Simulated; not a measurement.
Consider CH₃GeNS.

The calculation's input:

```
crystal:
  periodic: [false, false, false]
  atoms:
    - {symbol: N, position_ang: [1.848243, -1.781885, 0.779716]}
    - {symbol: C, position_ang: [1.091669, -0.927186, 0.626826]}
    - {symbol: Ge, position_ang: [-0.165719, 0.506059, 0.336312]}
    - {symbol: S, position_ang: [-1.674479, -0.135767, -1.138605]}
    - {symbol: H, position_ang: [0.655614, 1.702119, -0.147574]}
    - {symbol: H, position_ang: [-0.895171, 0.755351, 1.654180]}
    - {symbol: H, position_ang: [-0.798959, -0.186689, -2.156555]}
basis:
  gaussian: {orbitals: def2-TZVPP}
hamiltonian: {xc: pbe0, dispersion: d4}
output: {orbitals: {seedname: orbitals}}
```

Run with:

```sh
dft run in.yaml --threads 2 --pin off --events-out ev --progress --plain --max-ram 4352MiB
```

Geometry: PBE0-D4/def2-TZVP.

Level of theory: RKS PBE0-D4/def2-TZVPP.

### Predict the electron density and electron localisation function between the atoms.

C–N (1.15 Å): ρ is about 3.7 e/Å³ halfway; the ELF peaks at about 0.85 between the atoms; a short, multiple covalent bond.
C–Ge (1.93 Å): the density is about 0.86 e/Å³ at the midpoint; the ELF peaks at about 0.95 in the valence shell of C, 0.7 Å from its nucleus, and is about 0.65 at the midpoint.
Ge–S (2.21 Å): the density is about 0.77 e/Å³ at the midpoint; the ELF peaks at about 0.85 in the valence shell of S, 0.9 Å from its nucleus, and is about 0.80 at the midpoint.

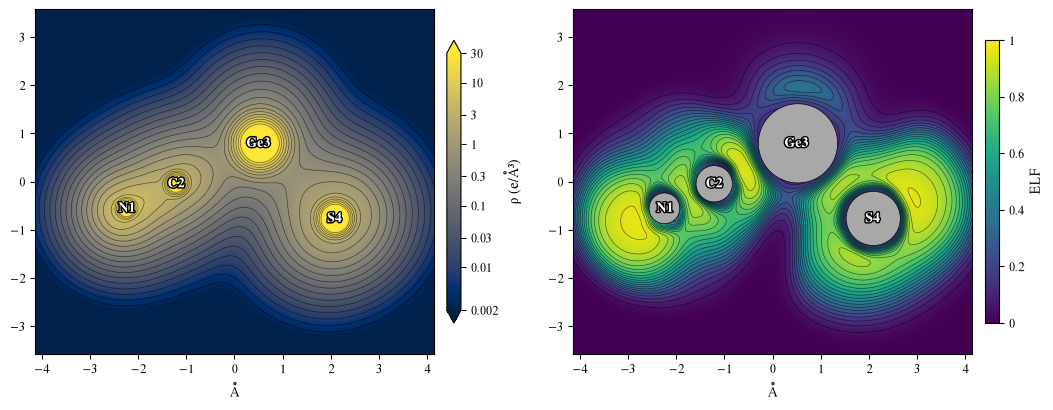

Computed electron density and electron localisation function on the plane of atoms C2, Ge3 and S4, in this order. Grey discs cover the atomic cores in the ELF map. 

Timing: the PBE0-D4/def2-TZVPP single point behind this (7 atoms in its input) took 1.9 s (wall time) on 2 threads of Intel Xeon 6975P-C. The host was shared, so the time is rough. The program was a development build.
